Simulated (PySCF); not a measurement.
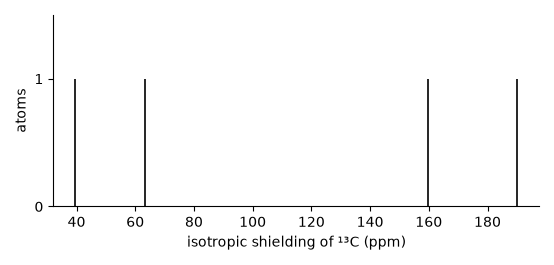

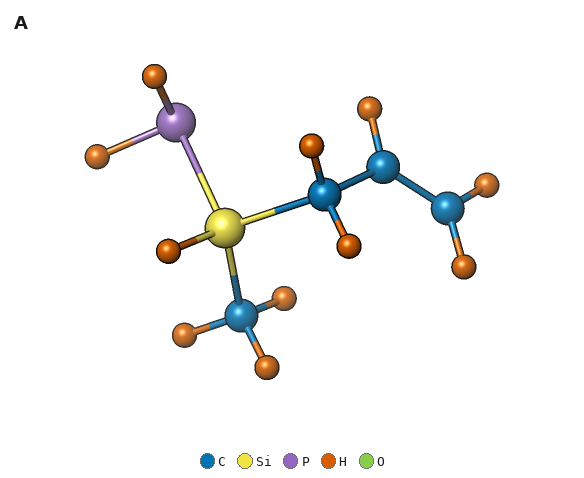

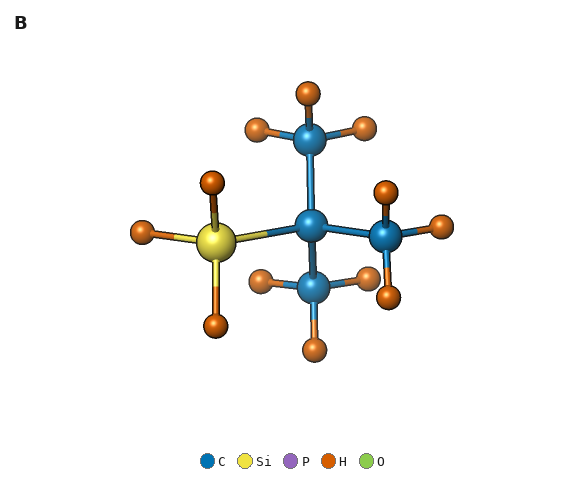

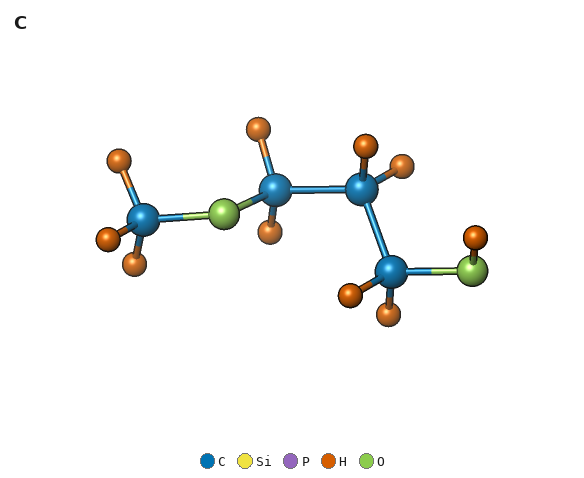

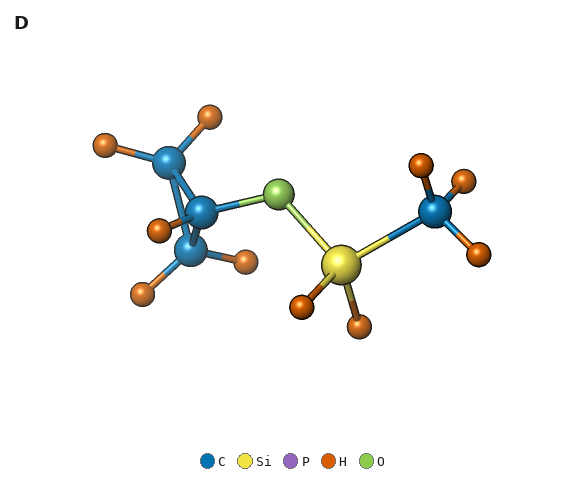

The sticks are computed shieldings of one of the molecules, for one fixed geometry (PBE0-D3(BJ)/def2-SVP) with near-equal lines merged to their mean. Low shielding means a high chemical shift. Method: GIAO PBE0/pcSseg-1 NMR shielding, non-relativistic, IEF-PCM acetone (PySCF 2.14.0).

Which molecule gives this pattern?

A, `C=CC[Si@H](C)P`. Its 4 C atoms give lines at 39.6, 63.5, 159.9, 190.2 ppm.

Run times: 4 timed runs behind this (PBE0/pcSseg-1 NMR shielding; inputs of 16 to 17 atoms) took 24 to 59 s of wall time each, on one thread (processor not recorded).
